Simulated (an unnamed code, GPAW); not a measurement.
# Ballistic transport through naphthalene-2,6-dithiol between two Pd chains, from relaxation to T(E), part 2 of 4

Wanted: T(E) of naphthalene-2,6-dithiol between two Pd chains at a relaxed geometry in two programs, beside the unrelaxed structure.

GPAW 26.7.0 and the unnamed code; unnamed-code plane waves; relaxation of the junction with the lead ends held; PAW set soft_1 (the session's first sound run).

So far. Step 2 (Relaxation): The relaxation lowered the energy of the cell by 1.20 eV.

## Step 3: Plane waves, PBE

A plane-wave run comes first: its basis does not favour the atoms, so it serves as the reference for the orbital bases.

This step: unnamed-code plane waves; Landauer transmission by layers, zero bias; PAW set soft_1 (unnamed code).

input.yaml

```yaml
crystal:
  lattice:
    - [12.8594511259, 0.0, 0.0]
    - [0.0, 9.3559798199, 0.0]
    - [0.0, 0.0, 47.9279989064]
  atoms:
    - { symbol: Pd, position: [0.5, 0.5, 0.0260807884] }
    - { symbol: Pd, position: [0.5, 0.5, 0.0782423653] }
    - { symbol: Pd, position: [0.5, 0.5, 0.1304039422] }
    - { symbol: Pd, position: [0.5, 0.5, 0.1825655191] }
    - { symbol: Pd, position: [0.5, 0.5, 0.234727096] }
    - { symbol: Pd, position: [0.5, 0.5, 0.2868886729] }
    - { symbol: Pd, position: [0.4424955616, 0.5312771025, 0.336419401] }
    - { symbol: Pd, position: [0.5305393934, 0.5027641615, 0.3846844117] }
    - { symbol: S, position: [0.3999666246, 0.5122625878, 0.4143405064] }
    - { symbol: H, position: [0.5992544112, 0.5157961645, 0.4482622368] }
    - { symbol: C, position: [0.4311381483, 0.5149142538, 0.449714077] }
    - { symbol: C, position: [0.5308908215, 0.5156196857, 0.4617642275] }
    - { symbol: H, position: [0.2652709371, 0.5150898021, 0.4588939681] }
    - { symbol: C, position: [0.3428058473, 0.5153304009, 0.4680955085] }
    - { symbol: H, position: [0.7138202091, 0.5178554821, 0.4901017985] }
    - { symbol: C, position: [0.5446347571, 0.5162341607, 0.4908688111] }
    - { symbol: C, position: [0.6453087068, 0.5170963567, 0.5035436725] }
    - { symbol: C, position: [0.3547490446, 0.515840682, 0.4964955125] }
    - { symbol: C, position: [0.4554270492, 0.515901189, 0.5091667271] }
    - { symbol: H, position: [0.2862396948, 0.5161586069, 0.5099386614] }
    - { symbol: C, position: [0.6572602037, 0.516867251, 0.5319424946] }
    - { symbol: H, position: [0.7347895224, 0.5173422208, 0.5411465698] }
    - { symbol: C, position: [0.4691783367, 0.5155811544, 0.5382724492] }
    - { symbol: C, position: [0.5689214447, 0.5156665783, 0.550325683] }
    - { symbol: H, position: [0.4007959474, 0.5153159742, 0.5517680706] }
    - { symbol: S, position: [0.60009511, 0.5136662831, 0.5856967428] }
    - { symbol: Pd, position: [0.4695555267, 0.5024554107, 0.6153378821] }
    - { symbol: Pd, position: [0.5572102383, 0.5331041953, 0.6635995477] }
    - { symbol: Pd, position: [0.5, 0.5, 0.7131113271] }
    - { symbol: Pd, position: [0.5, 0.5, 0.765272904] }
    - { symbol: Pd, position: [0.5, 0.5, 0.8174344809] }
    - { symbol: Pd, position: [0.5, 0.5, 0.8695960578] }
    - { symbol: Pd, position: [0.5, 0.5, 0.9217576347] }
    - { symbol: Pd, position: [0.5, 0.5, 0.9739192116] }
kpoints:
  mp_grid: { grid: [1, 1, 2] }
hamiltonian:
  xc: pbe
  pseudopotentials: { kind: paw, paw: { folder: soft_1 } }
scf:
  occupations: { method: fermi_dirac, width: 0.1 }
output:
  transmission:
    leads: [[0, 1]]
    e_range: [-2, 2]
    de: 0.025
    kmesh: [1, 1]
    reduced_basis: true
  write_potential: true
  write_density: true
  volumetric_format: npy
  elf: true
```

Command:

```
$ dft run input.yaml --threads 4 --pin off --max-ram 8192MiB --backend cpu --events-out ev --progress --plain --runs-dir out
```

Numbers of over 12 decimals in the logs are rounded to 6 here.

Output:

```text
[...]
Crystal: 34 atoms, lattice volume = 5766.350 Å³
Basis set: ecut = 420 eV, 112841 PW (Γ)
Bands: 208, of which v1, the nominal top of the filled ones, is band 173 counted from 1 (172 counted from 0)
Symmetry: 1 space group operations
[...]
k-points: 2
[...]
SCF iter   1: F=—  HF=-115979.652404 eV  |F-HF|=—  |Δ(HF+E_count)|=         —  Δρ=5.20e-2  dr2=5.48e2  ethr=3.10e-3  ⟨swp⟩=14.5  Hψ=2571  notcnv=0
[...]
SCF iter  17: F=-115936.378544 eV  HF=-115936.378544 eV  |F-HF|=1.34e-8  |Δ(HF+E_count)|=   1.31e-7  Δρ=8.22e-7  dr2=7.26e-8  ethr=2.89e-11  ⟨swp⟩=17.5  Hψ=1682  notcnv=0
[...]
SCF 1 converged in 17 iterations: F = -115936.378544 eV  dr2 = 7.26e-8
[...]
transmission: 8 of 76 steps passed
transmission: 16 of 76 steps passed
[...]
transmission: 76 of 76 steps passed
WARN: The output density's exchange-correlation potential varies sharply where the density is thin. Do not read a vacuum level from v_tot or v_xc, or from such a field of the output density. On a cell that repeats whose density bears no net charge and no dipole along the vacuum's axis use v_es (v_loc + v_h of the components); under efield.dipole_correction with no amplitude use v_es + v_field, which holds any externa [...]
SCF converged after 17 iterations
Free energy (F): -115936.378544 eV
[...]
Internal energy: -115934.696209 eV  (E = F + TS)
E sigma→0 (E₀):  -115935.537376 eV
Entropy (-TS):   -1.682335 eV (-49.480 meV/atom)
Fermi energy:    -3.853163 eV
[...]
--- Band table (eV) ---
  k-point 0: bands = [... 169 lower, -3.9851, -3.9655, -3.8828, -3.8446, -3.8277, -3.8223, -3.7676, -3.7513, ... 31 higher]
  k-point 1: bands = [... 169 lower, -3.9849, -3.9657, -3.8716, -3.8454, -3.8223, -3.8215, -3.7876, -3.7413, ... 31 higher]
--- Transmission ---
  basis      : 1057 plane waves across, 76 finite elements along
  points     : 1, standing for a mesh of 1 x 1
  filling    : by the input's occupations and mesh, since the crystals that have channels conduct as metals do. If one of these is a semiconductor, that mesh has misplaced its level
  energies   : 161 from -2.000000 to 2.000000 eV about the Fermi level, 0.025000 eV apart; the leads are filled to 0.000000 eV, and channels, transmission and decay are at 0.000000 eV
  crystal 0  : Pd1, at the sites [0, 1], period 2.5000 Å, over 30.00 Å; its Hamiltonian steps by up to 1.8 meV
    offset         : up to 0.0000 Å between an atom of the period and one for which it stands
    filled         : 10.0 meV under the level at which it is neutral
    channels       : 4.000000e0 a spin
    conductance    : 2.5684e14 S/m² at 300 K; may be off by some 0.0 % by where its bands' edges are placed, 0.1 % from the distance to neutral
  junction   : crystal 0 to crystal 0, 0.70 to 46.13 Å
    transmission   : 4.841756e-2 a spin
    conductance    : 6.3636e12 S/m² at 300 K (6.3654e12 on every other energy)
    error estimate : 0.0 % from the energy spacing and 0.0 % from band edges of the leads and from resonances (wavevectors taken as independent; lower de), 10.2 % from the steps of its leads' Hamiltonians or their offsets (lay more layers), 22.6 % from the distance to neutral
    resistance     : 1.5325e-1 Ω µm² beyond half of each lead's own
```

Run time: 3.1 h. Hardware: 4 threads of Arm Neoverse V2, shared host; peak memory 7 GiB; 11 h of CPU time.

In the SCF lines HF is the Harris–Foulkes energy and dr2 the Hartree energy of the density residual, in eV; the loop may stop once dr2 is under the threshold and the program's other checks hold. Hψ counts applications of the Hamiltonian.

Numbers from this step:

```yaml
free_energy: -115936.3785 eV
lead_level: 0 eV from the Fermi level
transmission_at_the_fermi_level_one_spin: 0.04842
open_channels_of_the_lead_at_the_fermi_level_one_spin: 4
step_of_the_potential_along_the_lead: 1.8 meV
offset_of_the_lead: 0 Å
filling_of_the_lead_less_its_bulk_value_in_size: 10 meV
conductance: 0.09881 G₀
```

One spin. Table of transmission, zone mean by energy, zero at the Fermi level:

```csv
energy (eV),"transmission, zone mean"
-2.000,0.00166
-1.875,0.854
-1.800,0.0233
-1.600,0.00806
-1.400,0.00112
-1.350,0.239
-1.200,6.8e-4
-1.000,0.00183
-0.800,0.0487
-0.625,0.988
-0.600,0.641
-0.450,0.993
-0.400,0.617
-0.200,0.0177
0.000,0.0484
0.075,0.823
0.200,1.1e-6
0.400,8.9e-7
0.600,7.3e-7
0.800,7.3e-7
1.000,7.8e-7
1.200,8.2e-7
1.400,7.9e-7
1.600,5.8e-7
1.800,1.6e-7
2.000,2.9e-7
```

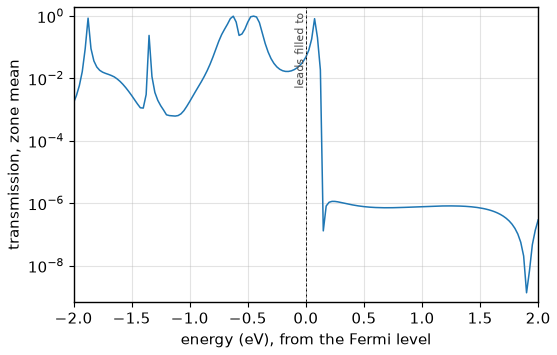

Transmission, zone mean, plotted against energy.

One spin. The open channels, zone mean by energy, zero at the Fermi level:

```csv
energy (eV),"open channels, zone mean"
-2.000,3
-1.800,3
-1.600,3
-1.400,3
-1.200,3
-1.000,5
-0.800,5
-0.600,5
-0.400,4
-0.200,4
0.000,4
0.200,1
0.400,1
0.600,1
0.800,1
1.000,1
1.200,1
1.400,1
1.600,1
1.800,1
2.000,1
```

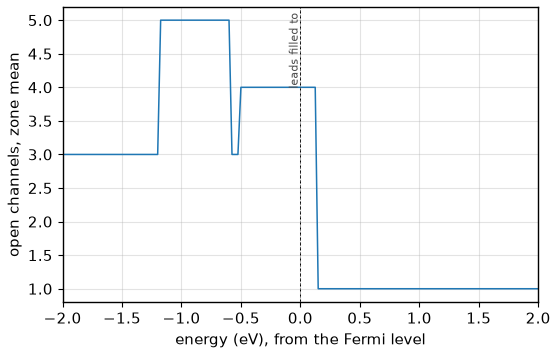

Open channels, zone mean, plotted against energy.

Crystal 0, spin -, k parallel (0, 0); distinct values, listed up to 1.5 1/Å. The Im kz of the slowest decaying states by energy, zero at the Fermi level:

```csv
energy (eV),decay 1 (Å⁻¹),decay 2 (Å⁻¹),decay 3 (Å⁻¹),decay 4 (Å⁻¹)
-2.000,0.728,0.818,0.818,1.31
-1.500,0.541,0.541,0.596,1.27
-1.000,0.418,1.21,1.25,1.26
-0.500,0.268,0.268,1.16,1.20
0.000,0.656,0.656,1.11,1.15
0.500,0.205,0.205,0.267,0.825
1.000,0.288,0.289,0.412,0.933
1.500,0.323,0.324,0.509,0.935
2.000,0.324,0.326,0.582,0.876
```

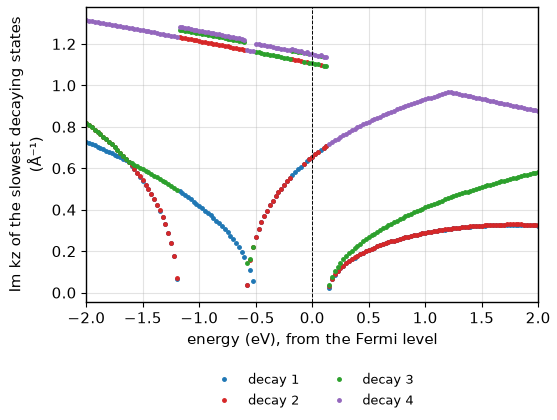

Im kz of the slowest decaying states, plotted against energy.

Crystal 0, spin -, k parallel (0, 0). Table of Re kz of states that move upwards by energy, zero at the Fermi level:

```csv
energy (eV),channel 1 (Å⁻¹),channel 2 (Å⁻¹),channel 3 (Å⁻¹),channel 4 (Å⁻¹),channel 5 (Å⁻¹)
-2.000,-0.780,-0.780,0.603,-,-
-1.500,-0.615,-0.615,0.689,-,-
-1.000,-0.470,-0.470,0.488,0.488,0.783
-0.500,-0.325,-0.324,0.0767,0.899,-
0.000,-0.141,-0.140,0.425,1.08,-
0.500,0.584,-,-,-,-
1.000,0.695,-,-,-,-
1.500,0.781,-,-,-,-
2.000,0.853,-,-,-,-
```

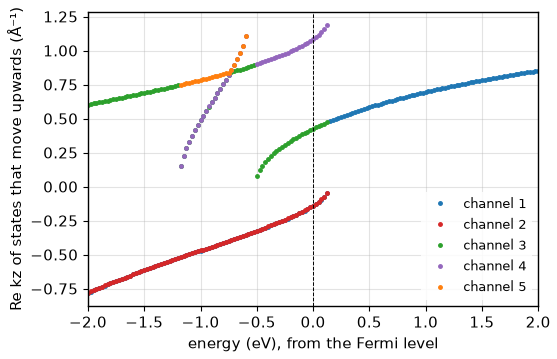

Re kz of states that move upwards against energy.

The electrostatic potential energy of an electron (with the applied field's), less the Fermi level, planar mean oscillates, so the rows of the table below give means over windows of 2.37 Å about each position, cut where the curve ends. Its first 14 maxima inside the range that stand out by 2 % of the span (Å: eV): 2.5: 5.12, 5.0: 5.12, 7.5: 5.11, 10.1: 5.08, 12.4: 5.06, 14.9: 4.93, 17.3: 4.74, 19.2: 4.11, 20.7: 4.48, 22.9: 3.98, 25.0: 3.98, 27.2: 4.48, 28.7: 4.11, 30.6: 4.74. Its first 14 minima: 1.2: 4.00, 3.7: 4.00, 6.2: 3.99, 8.7: 3.97, 11.2: 3.95, 13.8: 3.90, 16.1: 3.79, 18.5: 3.66, 19.8: 3.95, 22.0: 3.12, 24.0: 2.67, 25.9: 3.12, 28.1: 3.95, 29.4: 3.66.

Electrostatic potential energy of an electron (with the applied field's), less the Fermi level, planar mean against z; means over each step:

```csv
z (Å),"electrostatic potential energy of an electron (with the applied field's), less the Fermi level, planar mean (eV)"
1.19,4.57
3.56,4.57
5.93,4.57
8.29,4.56
10.67,4.55
13.04,4.53
15.41,4.39
17.77,4.22
20.14,4.13
22.52,3.44
24.89,3.27
27.25,4.00
29.62,4.13
32.00,4.35
34.37,4.48
36.74,4.53
39.11,4.54
41.48,4.56
43.85,4.57
46.22,4.58
```

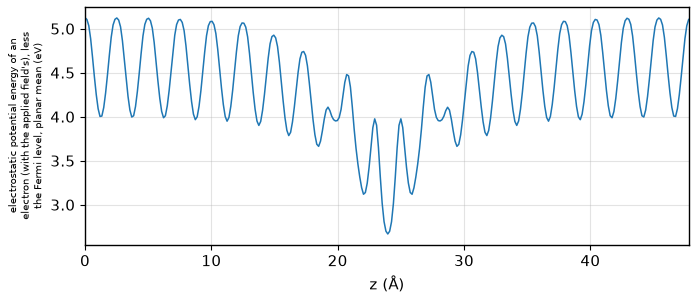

Electrostatic potential energy of an electron (with the applied field's), less the Fermi level, planar mean, plotted against z.

The valence density, planar mean oscillates, so the rows of the table below give means over windows of 2.51 Å about each position, cut where the curve ends. Its first 14 maxima inside the range that stand out by 2 % of the span (Å: e/Å³): 1.2: 0.144, 3.7: 0.145, 6.2: 0.145, 8.7: 0.146, 11.2: 0.146, 13.8: 0.146, 16.1: 0.146, 18.5: 0.147, 22.0: 0.0763, 24.0: 0.0975, 25.9: 0.0763, 29.4: 0.147, 31.8: 0.146, 34.2: 0.146. Its first 14 minima: 2.5: 0.00999, 5.0: 0.0100, 7.5: 0.0101, 10.1: 0.0101, 12.4: 0.0103, 14.9: 0.0115, 17.3: 0.0118, 20.7: 0.0221, 22.9: 0.0500, 25.0: 0.0500, 27.2: 0.0221, 30.6: 0.0118, 33.0: 0.0115, 35.5: 0.0103.

The valence density, planar mean by z; means over each step:

```csv
z (Å),"valence density, planar mean (e/Å³)"
1.25,0.0596
3.76,0.0596
6.27,0.0597
8.79,0.0596
11.29,0.0597
13.80,0.0600
16.31,0.0607
18.82,0.0707
21.33,0.0460
23.84,0.0694
26.35,0.0482
28.86,0.0706
31.37,0.0620
33.88,0.0605
36.40,0.0597
38.91,0.0597
41.41,0.0597
43.92,0.0597
46.43,0.0597
```

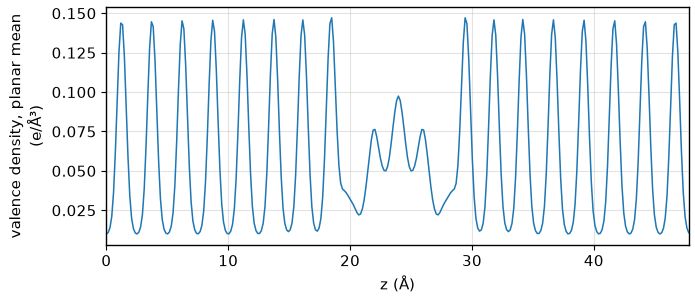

Valence density, planar mean against z.

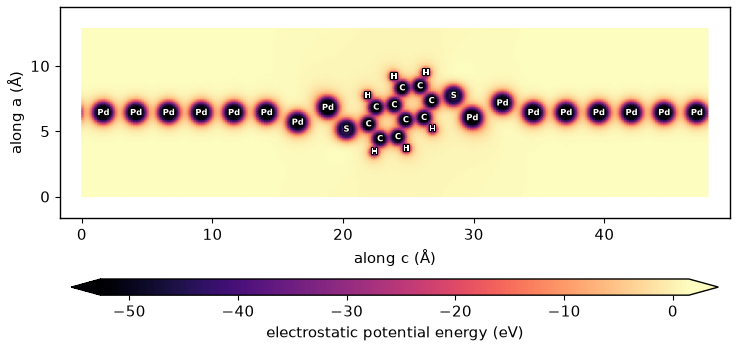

Electrostatic potential energy in the ca plane at fractional y = 0.512, with atoms of Pd and S and H and C within 0.2 Å of it. With pseudopotentials it is smooth inside the atoms' cores, unlike the true potential.

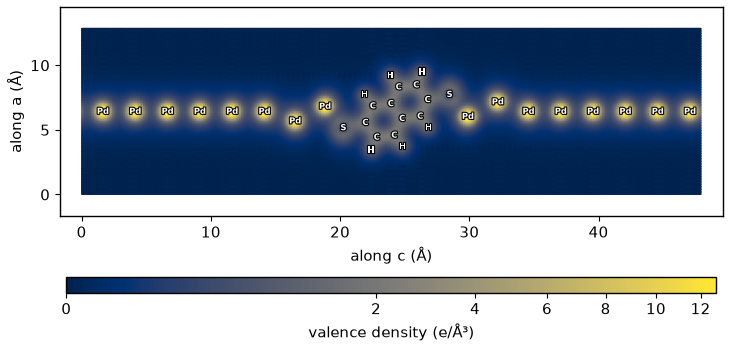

Valence density in the ca plane at fractional y = 0.512, with atoms of Pd and S and H and C within 0.2 Å of it. It is the smooth field of the valence electrons, not physical close to the nuclei. The colour scale is stretched toward low values.

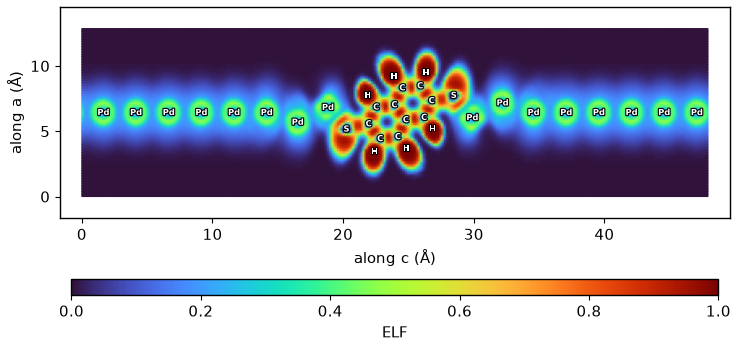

ELF in the ca plane at fractional y = 0.512, with atoms of Pd and S and H and C within 0.2 Å of it. It is the smooth field of the valence electrons, not physical close to the nuclei.

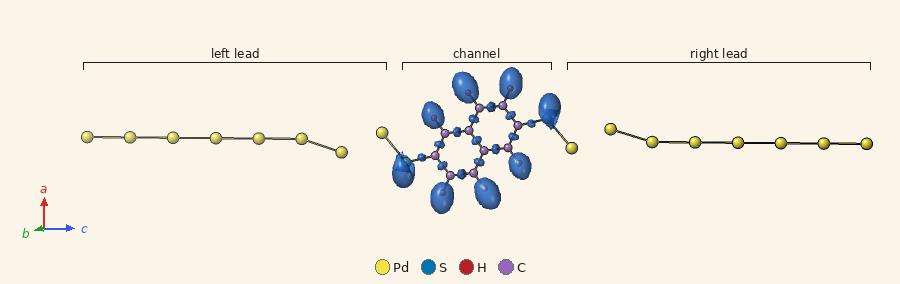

Surface of ELF = 0.85.

The largest of the program's own error estimates on the conductance is 23 %. T at the Fermi level is 0.0484 of 4 open channels a spin.

[end of part 2 of 4]

[Logs are printed without paths, hosts, clocks, repeated set-up lines and the standing remarks that a program may print on its own settings, such as how far it seeks lower states.]

[Hosts, paths, dates, database ids (printed as entryN), source tags and the programs' standing remarks are cut or masked in the printed files.]
